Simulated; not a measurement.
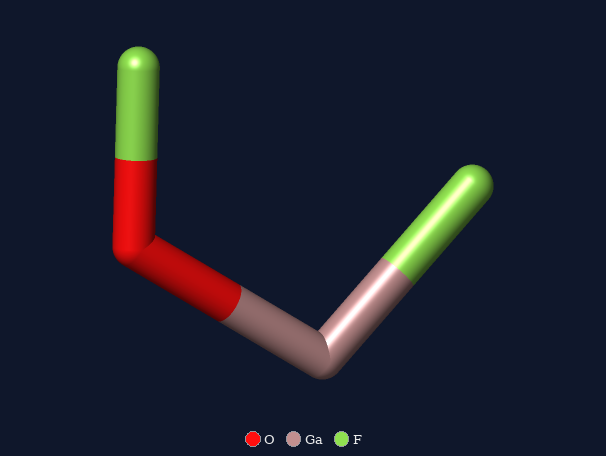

State: charge −1, singlet. Computed geometry: PBE0-D4/def2-TZVPD optimisation. No frequency run is at hand to confirm it as a minimum. Level of theory: RKS PBE0-D4/def2-TZVPPD.

> Give the HOMO energy (Kohn–Sham orbital) at this level.

−1.27 eV.

Time and hardware: the PBE0-D4/def2-TZVPPD run behind this (4 atoms in its input) took 3.2 s of wall time on 2 threads of Arm Neoverse V2. The host was shared, so the time is rough. The program was a development build.
